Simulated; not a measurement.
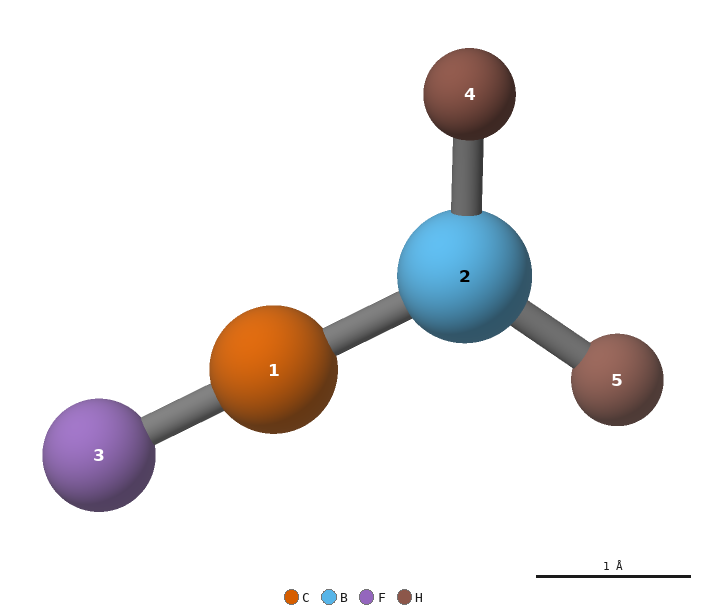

Atoms carry their numbers in the input. Computed geometry: PBE-D4/def2-SVP optimisation. No frequency run is at hand to confirm it as a minimum.

List the bonds and their lengths.

```
 bond  length (Å)
C1–B2       1.388
C1–F3       1.269
B2–H4       1.218
B2–H5       1.218
```

The run behind this (5 atoms in its input) needed 2.5 s on 2 threads of Intel Xeon Platinum 8488C. The host was shared, and the program was a development build.
